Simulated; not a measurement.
# LiH (001) on SrIrO3(001): work function and capacitance, part 2 of 8

Aim: how a film of LiH (001) changes the work function of SrIrO3(001), and how thick it looks to a field.

Plane-wave DFT, LDA, built-in PAW (the session's first sound run).

So far, work function, upper face (eV): step 2 (the bare metal) 5.35.

### 3. Film on the metal, relaxed, 19 atoms, units 1

System of this step: 1 unit of LiH (001) on SrIrO3(001). The cell holds 19 atoms: 3 Sr, 9 O, 3 Ir, 2 Li and 2 H. Its edges and angles: a = 4.080 Å, b = 4.080 Å, c = 29.622 Å, α = 90.0°, β = 90.0°, γ = 90.0°. Regions: metal, 15 atoms (3 Sr, 9 O and 3 Ir); film, 4 atoms (2 Li and 2 H). Vacuum lies along c.

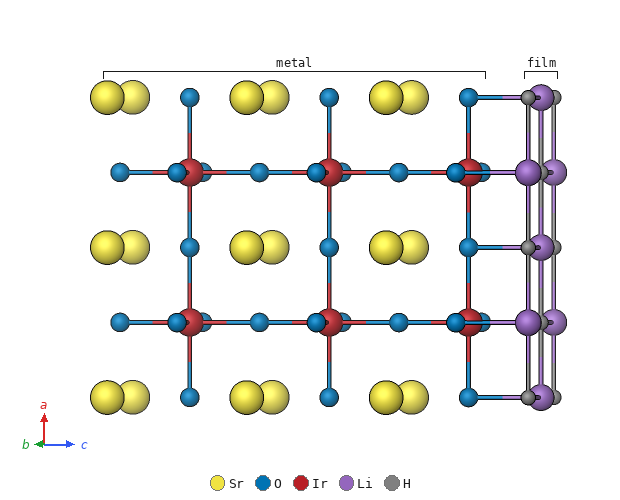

The cell of this step (strontium yellow, oxygen blue, iridium red, lithium purple, hydrogen grey). 2×1×1 cells are drawn. Some periodic images of atoms are drawn too.

The structure is relaxed first, because levels and dipoles at a surface follow the positions of the outer atoms.

File input.yaml:

```yaml
crystal:
  lattice:
    - [4.0800000039, 0.0, 0.0]
    - [0.0, 4.0800000039, 0.0]
    - [0.0, 0.0, 29.6224718662]
  atoms:
    - { symbol: Sr, position: [0.0, 0.0, 0.303823396] }
    - { symbol: O, position: [0.5, 0.5, 0.303823396] }
    - { symbol: Ir, position: [0.5, 0.5, 0.3687907755] }
    - { symbol: O, position: [0.0, 0.5, 0.3687907755] }
    - { symbol: O, position: [0.5, 0.0, 0.3687907755] }
    - { symbol: Sr, position: [0.0, 0.0, 0.4337581551] }
    - { symbol: O, position: [0.5, 0.5, 0.4337581551] }
    - { symbol: Ir, position: [0.5, 0.5, 0.4987255347] }
    - { symbol: O, position: [0.0, 0.5, 0.4987255347] }
    - { symbol: O, position: [0.5, 0.0, 0.4987255347] }
    - { symbol: Sr, position: [0.0, 0.0, 0.5636929142] }
    - { symbol: O, position: [0.5, 0.5, 0.5636929142] }
    - { symbol: Ir, position: [0.5, 0.5, 0.6286602938] }
    - { symbol: O, position: [0.0, 0.5, 0.6286602938] }
    - { symbol: O, position: [0.5, 0.0, 0.6286602938] }
    - { symbol: Li, position: [0.5, 0.0, 0.696176604] }
    - { symbol: Li, position: [0.0, 0.5, 0.696176604] }
    - { symbol: H, position: [0.5, 0.5, 0.696176604] }
    - { symbol: H, position: [0.0, 0.0, 0.696176604] }
kpoints:
  mp_grid: { grid: [8, 8, 1] }
hamiltonian:
  xc: lda
scf:
  occupations: { method: fermi_dirac, width: 0.1 }
  convergence: { dr2_threshold: 1.0e-09 }
efield:
  axis: 3
  dipole_correction: true
  ramp_position: 0.97
  ramp_width: 0.06
relax:
  f_tol: 0.005
  max_steps: 90
  constraints: [{ sites: [0, 1, 2, 3, 4] }]
output:
  write_potential: true
  write_density: true
  volumetric_format: npy
```

Started as:

```
dft run input.yaml --threads 4 --pin off --max-ram 12288MiB --backend cpu --events-out ev --progress --plain --runs-dir out
```

Numbers of over 12 decimals in the logs are rounded to 6 here.

Log:

```text
[...]
Crystal: 19 atoms, lattice volume = 493.108 Å³
Basis set: ecut = 420 eV, 9643 PW (Γ)
Bands: 91, of which v1, the nominal top of the filled ones, is band 72 counted from 1 (71 counted from 0)
Symmetry: 8 space group operations
[...]
k-points: 15 of 64
[...]
SCF iter   1: F=—  HF=-50756.301159 eV  |F-HF|=—  |Δ(HF+E_count)|=         —  Δρ=1.56e-2  dr2=3.60e0  ethr=1.77e-3  p=-0.096 e·Å  D=-3.52e-2 V/Å  ΔV_dip=1.04 eV  dr2_dipole=5.73e-4  V_vac-E_F(+/−)=3.05/2.01 eV  ⟨swp⟩=8.9  Hψ=7088  notcnv=0  defer=61
[...]
SCF iter  16: F=-50756.063542 eV  HF=-50756.063542 eV  |F-HF|=6.55e-11  |Δ(HF+E_count)|=  7.28e-11  Δρ=3.31e-7  dr2=8.06e-10  ethr=1.00e-12  p=-0.155 e·Å  D=-5.70e-2 V/Å  ΔV_dip=1.69 eV  dr2_dipole=1.44e-14  V_vac-E_F(+/−)=3.46/1.77 eV  ⟨swp⟩=8.0  Hψ=7908  notcnv=0
SCF 1 converged in 16 iterations: F = -50756.063542 eV  dr2 = 8.06e-10
[...]
relax step   1: F+E_penalty+E_count = -50756.06354227 eV  Δ(F+E_penalty+E_count) = +0.000e0 eV  max|allowed force component| = 2.554e0 eV/Å  Δτ_max = 0.0000 Å  (16 SCF iters, accepted)
[...]
SCF iter   1: F=—  HF=-50756.906027 eV  |F-HF|=—  |Δ(HF+E_count)|=         —  Δρ=1.32e-2  dr2=6.22e0  ethr=3.10e-3  p=-0.155 e·Å  D=-5.70e-2 V/Å  ΔV_dip=1.69 eV  dr2_dipole=1.76e0  V_vac-E_F(+/−)=3.52/1.83 eV  ⟨swp⟩=4.3  Hψ=3029  notcnv=0  defer=83
[...]
SCF iter  15: F=-50756.743236 eV  HF=-50756.743236 eV  |F-HF|=4.37e-10  |Δ(HF+E_count)|=  3.86e-10  Δρ=3.12e-7  dr2=7.15e-10  ethr=1.00e-12  p=-0.161 e·Å  D=-5.89e-2 V/Å  ΔV_dip=1.75 eV  dr2_dipole=4.80e-11  V_vac-E_F(+/−)=3.51/1.76 eV  ⟨swp⟩=6.9  Hψ=8404  notcnv=0
SCF 2 converged in 15 iterations: F = -50756.743236 eV  dr2 = 7.15e-10
relax step   2: F+E_penalty+E_count = -50756.74323593 eV  Δ(F+E_penalty+E_count) = -6.797e-1 eV  max|allowed force component| = 2.295e0 eV/Å  Δτ_max = 0.1949 Å  (15 SCF iters, accepted)
SCF iter   1: F=—  HF=-50757.431056 eV  |F-HF|=—  |Δ(HF+E_count)|=         —  Δρ=2.06e-2  dr2=1.08e1  ethr=3.10e-3  p=-0.161 e·Å  D=-5.89e-2 V/Å  ΔV_dip=1.75 eV  dr2_dipole=3.39e0  V_vac-E_F(+/−)=3.57/1.83 eV  ⟨swp⟩=6.0  Hψ=4574  notcnv=0  defer=38
[...]
SCF iter  17: F=-50757.008266 eV  HF=-50757.008266 eV  |F-HF|=1.02e-10  |Δ(HF+E_count)|=  1.24e-10  Δρ=2.37e-7  dr2=5.05e-10  ethr=1.00e-12  p=-0.261 e·Å  D=-9.56e-2 V/Å  ΔV_dip=2.83 eV  dr2_dipole=1.85e-11  V_vac-E_F(+/−)=4.57/1.73 eV  ⟨swp⟩=7.9  Hψ=7525  notcnv=0
SCF 3 converged in 17 iterations: F = -50757.008266 eV  dr2 = 5.05e-10
relax step   3: F+E_penalty+E_count = -50757.00826575 eV  Δ(F+E_penalty+E_count) = -2.650e-1 eV  max|allowed force component| = 3.925e0 eV/Å  Δτ_max = 0.1948 Å  (17 SCF iters, accepted)
[...]
relax step   4: F+E_penalty+E_count = -50757.32295687 eV  Δ(F+E_penalty+E_count) = -3.147e-1 eV  max|allowed force component| = 8.561e-1 eV/Å  Δτ_max = 0.1629 Å  (15 SCF iters, accepted)
[...]
relax step   5: F+E_penalty+E_count = -50757.35297363 eV  Δ(F+E_penalty+E_count) = -3.002e-2 eV  max|allowed force component| = 2.852e-1 eV/Å  Δτ_max = 0.1450 Å  (15 SCF iters, accepted)
[...]
relax step   6: F+E_penalty+E_count = -50757.35679818 eV  Δ(F+E_penalty+E_count) = -3.825e-3 eV  max|allowed force component| = 4.198e-2 eV/Å  Δτ_max = 0.0421 Å  (11 SCF iters, accepted)
[...]
relax step   7: F+E_penalty+E_count = -50757.35710575 eV  Δ(F+E_penalty+E_count) = -3.076e-4 eV  max|allowed force component| = 1.803e-2 eV/Å  Δτ_max = 0.0066 Å  (10 SCF iters, accepted)
[...]
relax step   8: F+E_penalty+E_count = -50757.35713569 eV  Δ(F+E_penalty+E_count) = -2.994e-5 eV  max|allowed force component| = 2.675e-2 eV/Å  Δτ_max = 0.0051 Å  (10 SCF iters, accepted)
SCF iter   1: F=—  HF=-50757.357035 eV  |F-HF|=—  |Δ(HF+E_count)|=         —  Δρ=1.58e-4  dr2=5.01e-5  ethr=1.45e-6  p=-0.253 e·Å  D=-9.28e-2 V/Å  ΔV_dip=2.75 eV  dr2_dipole=9.62e-8  V_vac-E_F(+/−)=4.48/1.73 eV  ⟨swp⟩=2.0  Hψ=1981  notcnv=0  defer=106
[...]
SCF iter   9: F=-50757.357159 eV  HF=-50757.357159 eV  |F-HF|=2.18e-10  |Δ(HF+E_count)|=  3.57e-10  Δρ=1.33e-7  dr2=1.85e-10  ethr=1.00e-12  p=-0.252 e·Å  D=-9.26e-2 V/Å  ΔV_dip=2.74 eV  dr2_dipole=1.60e-11  V_vac-E_F(+/−)=4.48/1.73 eV  ⟨swp⟩=8.1  Hψ=8004  notcnv=0
SCF 9 converged in 9 iterations: F = -50757.357159 eV  dr2 = 1.85e-10
relax step   9: F+E_penalty+E_count = -50757.35715947 eV  Δ(F+E_penalty+E_count) = -2.378e-5 eV  max|allowed force component| = 2.944e-3 eV/Å  Δτ_max = 0.0029 Å  (9 SCF iters, accepted)
NSCF: frozen V_eff on 15 k-points
[...]
SCF converged after 9 iterations
Free energy (F): -50757.357159 eV
[...]
Internal energy: -50756.966592 eV  (E = F + TS)
E sigma→0 (E₀):  -50757.161876 eV
Entropy (-TS):   -0.390567 eV (-20.556 meV/atom)
Fermi energy:    3.170549 eV
Dipole field:    D = -0.092644 V/Å  (p = -0.252462 e·Å, saw-weighted, corrected)
Work function:   Φ+ = 4.4754 eV   Φ− = 1.7310 eV
[...]
--- Forces (eV/Å), atoms counted from 1 ---
  atom   1  Sr     0.00000000     0.00000000     2.22834790
  atom   2  O     -0.00000000     0.00000000    -1.01711141
  atom   3  Ir    -0.00000000     0.00000000    -0.16426251
  atom   4  O     -0.00000000     0.00000000    -0.52431198
  atom   5  O     -0.00000000    -0.00000000    -0.52431198
  atom   6  Sr    -0.00000000     0.00000000    -0.00108349
  atom   7  O      0.00000000     0.00000000     0.00133518
  atom   8  Ir    -0.00000000     0.00000000    -0.00206344
  atom   9  O     -0.00000000    -0.00000000     0.00035324
  atom  10  O      0.00000000     0.00000000     0.00035324
  atom  11  Sr     0.00000000    -0.00000000     0.00074054
  atom  12  O      0.00000000    -0.00000000     0.00294447
  atom  13  Ir    -0.00000000     0.00000000    -0.00266032
  atom  14  O     -0.00000000     0.00000000    -0.00021569
  atom  15  O      0.00000000    -0.00000000    -0.00021569
  atom  16  Li     0.00000000     0.00000000    -0.00009196
  atom  17  Li    -0.00000000    -0.00000000    -0.00009196
  atom  18  H      0.00000000     0.00000000     0.00073716
  atom  19  H      0.00000000     0.00000000     0.00066399
  max |Σ_I F_I| component: 9.45e-4 eV/Å
--- Band table (eV; the first three rows and the last of 15) ---
  k-point 0: bands = [... 68 lower, 1.6145, 2.0949, 2.0949, 2.5191, 2.5322, 3.1547, 3.1547, 3.1831, ... 15 higher]
  k-point 1: bands = [... 68 lower, 1.6076, 2.0230, 2.0833, 2.9749, 3.0137, 3.1453, 3.1695, 3.4952, ... 15 higher]
  k-point 2: bands = [... 68 lower, 2.0433, 2.1782, 2.2144, 3.0813, 3.1252, 3.2681, 3.4514, 3.8422, ... 15 higher]
  k-point 14: bands = [... 68 lower, 3.2907, 3.4775, 3.6025, 3.6025, 3.6581, 5.2878, 6.2303, 6.2303, ... 15 higher]
--- Relaxed structure (9 steps of the walk, 9 accepted, 0 SCFs on fresh bases) ---
  F+E_penalty+E_count = -50757.35715947 eV   max|allowed force component| = 2.944e-3 eV/Å
  atoms:
    - { symbol: Sr, position: [0.0, 0.0, 0.303823] }
    - { symbol: O, position: [0.500000, 0.500000, 0.303823] }
    - { symbol: Ir, position: [0.500000, 0.500000, 0.368791] }
    - { symbol: O, position: [0.0, 0.500000, 0.368791] }
    - { symbol: O, position: [0.500000, 0.0, 0.368791] }
    - { symbol: Sr, position: [1.0366825349031495e-18, 0, 0.434493] }
    - { symbol: O, position: [0.500000, 0.500000, 0.432894] }
    - { symbol: Ir, position: [0.500000, 0.500000, 0.496353] }
    - { symbol: O, position: [-8.898869303584474e-18, 0.500000, 0.492417] }
    - { symbol: O, position: [0.500000, 0, 0.492417] }
    - { symbol: Sr, position: [2.5474648751666547e-18, 0, 0.565499] }
    - { symbol: O, position: [0.500000, 0.500000, 0.559290] }
    - { symbol: Ir, position: [0.500000, 0.500000, 0.628023] }
    - { symbol: O, position: [-1.6065251155508386e-17, 0.500000, 0.617271] }
    - { symbol: O, position: [0.500000, 0, 0.617271] }
    - { symbol: Li, position: [0.500000, 0, 0.681871] }
    - { symbol: Li, position: [-2.0180292940071118e-17, 0.500000, 0.681871] }
    - { symbol: H, position: [0.500000, 0.500000, 0.682349] }
    - { symbol: H, position: [4.668013334285388e-18, 0, 0.699486] }
```

Wall time 3.4 min (4 threads of Arm Neoverse V1, shared host); peak memory 1.4 GiB.

Relaxation path:

| step | energy less that of the first step (eV) | largest force component (eV/Å) |
| --- | --- | --- |
| 1 | 0.0000 | 2.5535 |
| 2 | -0.6797 | 2.2945 |
| 3 | -0.9447 | 3.9254 |
| 4 | -1.2594 | 0.8561 |
| 5 | -1.2894 | 0.2852 |
| 6 | -1.2933 | 0.0420 |
| 7 | -1.2936 | 0.0180 |
| 8 | -1.2936 | 0.0268 |
| 9 | -1.2936 | 0.0029 |

The run keeps the 8 symmetry operations that it works with, so distortions that break them were not tested.

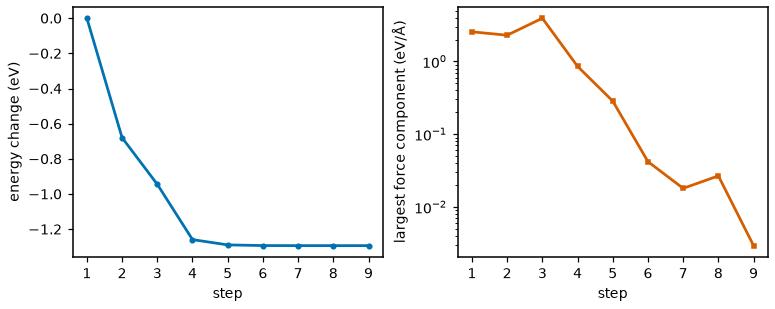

Energy and largest force along the relaxation.

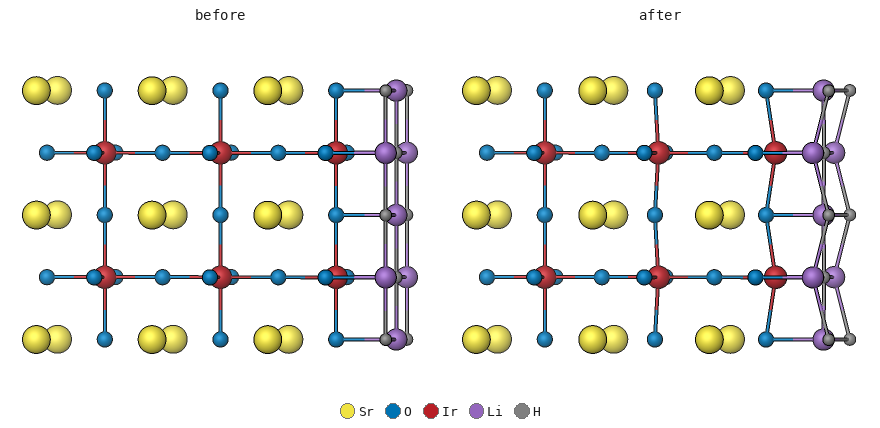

The structure before and after the relaxation, drawn at the same scale.

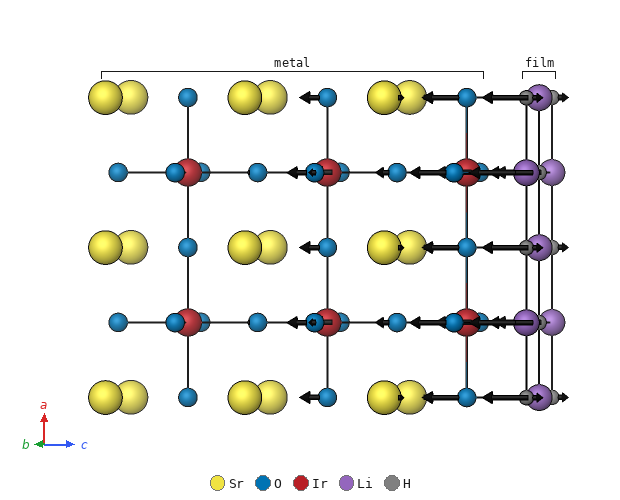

Displacements in the relaxation, exaggerated; the longest in the cell stands for 0.42 Å. 2×1×1 cells are drawn. Some periodic images of atoms are drawn too.

The atoms that moved most (Å):

| atom | dx | dy | dz | length |
| --- | --- | --- | --- | --- |
| Li17 | 0.000 | 0.000 | -0.424 | 0.424 |
| Li16 | 0.000 | 0.000 | -0.424 | 0.424 |
| H18 | 0.000 | 0.000 | -0.410 | 0.410 |
| O15 | 0.000 | 0.000 | -0.337 | 0.337 |
| O14 | 0.000 | 0.000 | -0.337 | 0.337 |
| O10 | 0.000 | 0.000 | -0.187 | 0.187 |
| O9 | 0.000 | 0.000 | -0.187 | 0.187 |
| O12 | 0.000 | 0.000 | -0.130 | 0.130 |

The relaxed structure:

```cif
data_structure
_symmetry_space_group_name_H-M 'P 1'
_symmetry_Int_Tables_number 1
_cell_length_a 4.0800
_cell_length_b 4.0800
_cell_length_c 29.6225
_cell_angle_alpha 90.000
_cell_angle_beta 90.000
_cell_angle_gamma 90.000
_cell_volume 493.11
loop_
_atom_site_label
_atom_site_type_symbol
_atom_site_fract_x
_atom_site_fract_y
_atom_site_fract_z
_atom_site_occupancy
Sr1 Sr 0.00000 0.00000 0.30382 1
O2 O 0.50000 0.50000 0.30382 1
Ir3 Ir 0.50000 0.50000 0.36879 1
O4 O 0.00000 0.50000 0.36879 1
O5 O 0.50000 0.00000 0.36879 1
Sr6 Sr 0.00000 0.00000 0.43449 1
O7 O 0.50000 0.50000 0.43289 1
Ir8 Ir 0.50000 0.50000 0.49635 1
O9 O 0.00000 0.50000 0.49242 1
O10 O 0.50000 0.00000 0.49242 1
Sr11 Sr 0.00000 0.00000 0.56550 1
O12 O 0.50000 0.50000 0.55929 1
Ir13 Ir 0.50000 0.50000 0.62802 1
O14 O 0.00000 0.50000 0.61727 1
O15 O 0.50000 0.00000 0.61727 1
Li16 Li 0.50000 0.00000 0.68187 1
Li17 Li 0.00000 0.50000 0.68187 1
H18 H 0.50000 0.50000 0.68235 1
H19 H 0.00000 0.00000 0.69949 1
```

Numbers from this step:

```
energy at zero smearing        : -50757.1619 eV
work function, upper face      : 4.475 eV
work function, lower face      : 1.731 eV
dipole along the normal        : -0.2525 e·Å
step between the vacuum levels : 2.744 eV
```

Running mean over 3.849 and then 2.04 Å of the planar mean; the ramp of the sawtooth is left out. Electron's electrostatic potential energy less the Fermi level against z:

| z (Å) | electron's electrostatic potential energy less the Fermi level (eV) |
| --- | --- |
| 4 | 1.72 |
| 6 | 1.23 |
| 8 | -3.27 |
| 10 | -7.58 |
| 12 | -8.02 |
| 14 | -7.81 |
| 16 | -7.54 |
| 18 | -6.87 |
| 20 | -2.59 |
| 22 | 2.56 |
| 24 | 4.42 |
| 26 | 4.47 |

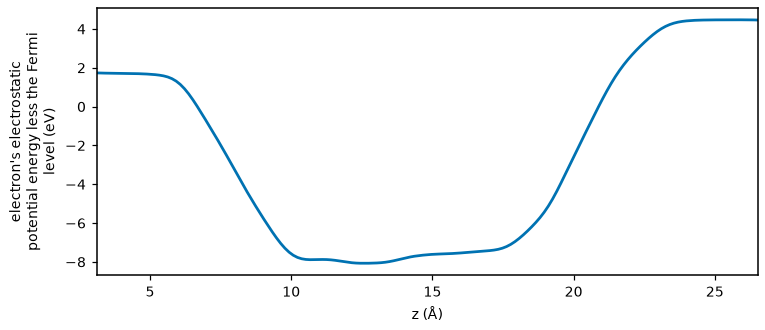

Electron's electrostatic potential energy less the Fermi level, plotted against z.

The relaxation took 9 steps and lowered the energy by 1.3 eV; the largest force on the free atoms ends at 0.0029 eV/Å.

The work function is now 4.48 eV, -0.88 eV from the bare metal.

### 4. Single point, 19 atoms, units 1, field 0.1 V/Å

A sawtooth potential applies the field, turning back in the middle of the vacuum. With the dipole correction the typed value is the field outside the slab. The induced dipole is small, so the SCF threshold is tight.

File input.yaml:

```yaml
crystal:
  lattice:
    - [4.0800000039, 0.0, 0.0]
    - [0.0, 4.0800000039, 0.0]
    - [0.0, 0.0, 29.6224718662]
  atoms:
    - { symbol: Sr, position: [0.0, 0.0, 0.303823396] }
    - { symbol: O, position: [0.5, 0.5, 0.303823396] }
    - { symbol: Ir, position: [0.5, 0.5, 0.3687907755] }
    - { symbol: O, position: [0.0, 0.5, 0.3687907755] }
    - { symbol: O, position: [0.5, 0.0, 0.3687907755] }
    - { symbol: Sr, position: [0.0, 0.0, 0.4344930688] }
    - { symbol: O, position: [0.5, 0.5, 0.432893758] }
    - { symbol: Ir, position: [0.5, 0.5, 0.4963525082] }
    - { symbol: O, position: [0.0, 0.5, 0.4924170447] }
    - { symbol: O, position: [0.5, 0.0, 0.4924170447] }
    - { symbol: Sr, position: [0.0, 0.0, 0.5654988354] }
    - { symbol: O, position: [0.5, 0.5, 0.5592901481] }
    - { symbol: Ir, position: [0.5, 0.5, 0.6280233694] }
    - { symbol: O, position: [0.0, 0.5, 0.6172714901] }
    - { symbol: O, position: [0.5, 0.0, 0.6172714901] }
    - { symbol: Li, position: [0.5, 0.0, 0.6818706094] }
    - { symbol: Li, position: [0.0, 0.5, 0.6818706094] }
    - { symbol: H, position: [0.5, 0.5, 0.6823490689] }
    - { symbol: H, position: [0.0, 0.0, 0.6994858014] }
kpoints:
  mp_grid: { grid: [8, 8, 1] }
hamiltonian:
  xc: lda
scf:
  occupations: { method: fermi_dirac, width: 0.1 }
  convergence: { dr2_threshold: 1.0e-10 }
efield:
  axis: 3
  dipole_correction: true
  ramp_position: 0.9513
  ramp_width: 0.0606
  amplitude: 0.1
output:
  write_potential: true
  write_density: true
  volumetric_format: npy
```

Log:

```text
[...]
Crystal: 19 atoms, lattice volume = 493.108 Å³
Basis set: ecut = 420 eV, 9643 PW (Γ)
Bands: 91, of which v1, the nominal top of the filled ones, is band 72 counted from 1 (71 counted from 0)
Symmetry: 8 space group operations
[...]
k-points: 15 of 64
[...]
SCF iter   1: F=—  HF=-50771.472953 eV  |F-HF|=—  |Δ(HF+E_count)|=         —  Δρ=9.92e-2  dr2=6.96e1  ethr=3.10e-3  p=0.134 e·Å  D=4.93e-2 V/Å  ΔV_dip=-1.46 eV  dr2_dipole=8.13e0  V_vac-E_F(+/−)=8.20/6.94 eV  ⟨swp⟩=10.4  Hψ=7451  notcnv=0  defer=54
[...]
SCF iter  24: F=-50757.339106 eV  HF=-50757.339106 eV  |F-HF|=1.89e-10  |Δ(HF+E_count)|=  1.46e-10  Δρ=9.12e-8  dr2=6.57e-11  ethr=1.00e-12  p=-0.107 e·Å  D=-3.94e-2 V/Å  ΔV_dip=1.17 eV  dr2_dipole=1.43e-13  V_vac-E_F(+/−)=5.13/1.25 eV  ⟨swp⟩=20.8  Hψ=6847  notcnv=0
SCF 1 converged in 24 iterations: F = -50757.339106 eV  dr2 = 6.57e-11
[...]
SCF converged after 24 iterations
Free energy (F): -50757.339106 eV
[...]
Internal energy: -50756.945504 eV  (E = F + TS)
E sigma→0 (E₀):  -50757.142305 eV
Entropy (-TS):   -0.393601 eV (-20.716 meV/atom)
Fermi energy:    3.160427 eV
Dipole field:    D = -0.039405 V/Å  (p = -0.107383 e·Å, saw-weighted, corrected)
Work function:   not extracted (applied field tilts the vacuum); planar V_es + V_field profile in the machine report
[...]
--- Band table (eV; the first three rows and the last of 15) ---
  k-point 0: bands = [... 68 lower, 1.6605, 2.0883, 2.0883, 2.5084, 2.5214, 3.1454, 3.1454, 3.1773, ... 15 higher]
  k-point 1: bands = [... 68 lower, 1.6483, 2.0188, 2.0767, 2.9635, 3.0034, 3.1360, 3.1588, 3.4087, ... 15 higher]
  k-point 2: bands = [... 68 lower, 2.0365, 2.1717, 2.2078, 3.0710, 3.1159, 3.2578, 3.4406, 3.8308, ... 15 higher]
  k-point 14: bands = [... 68 lower, 3.2806, 3.4678, 3.5928, 3.5928, 3.6510, 5.2911, 6.2169, 6.2169, ... 15 higher]
```

The job ended after 58 s (4 threads; peak memory 1.6 GiB).

Numbers from this step:

| Quantity | Value |
| --- | --- |
| energy at zero smearing | -50757.1423 eV |
| dipole along the normal | -0.1074 e·Å |

The dipole is -0.107 e·Å.

(Continued in part 3 of 8.)

[Logs are printed without paths, hosts, clocks, repeated set-up lines and the standing remarks that a program may print on its own settings, such as how far it seeks lower states.]

[Hosts, paths, dates, database ids (printed as entryN), source tags and the programs' standing remarks are cut or masked in the printed files.]

[Maps of the electrostatic potential energy from the program leave out the sawtooth potential of an applied field or a dipole correction, so their vacuum need not be flat; planar profiles and work functions include it.]
